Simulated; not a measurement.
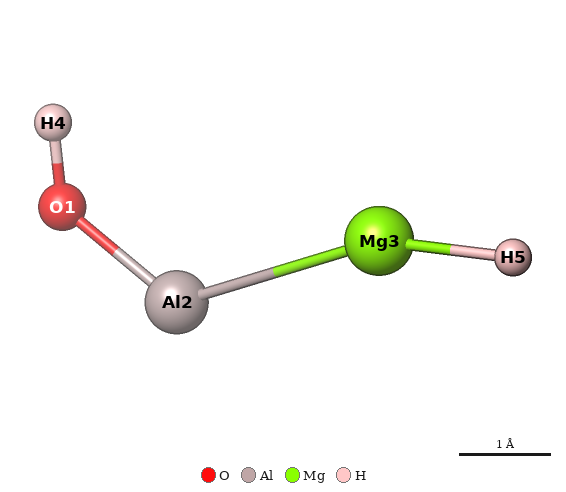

Orthographic view. Atoms fade into the background with distance from the viewer. State: neutral, doublet. The computed structure is the end point of a PBE0-D4/def2-TZVP optimisation. No frequency run is at hand to confirm it as a minimum.

Write a Z-matrix (Å, degrees) in the order of the atom numbers, with these reference atoms: 2 to 1; 3 to 2, 1; 4 to 1, 2, 3; 5 to 3, 2, 1.

```
O  
Al   1   1.705
Mg   2   2.825   1   126.3
H    1   0.956   2   127.7   3     0.1
H    3   1.720   2   159.5   1   179.8
```

The PBE0-D4/def2-TZVP relaxation behind this (5 atoms in its input) took 76 s of wall time on 2 threads of Intel Xeon Platinum 8488C. The host was shared, and the program was a development build.
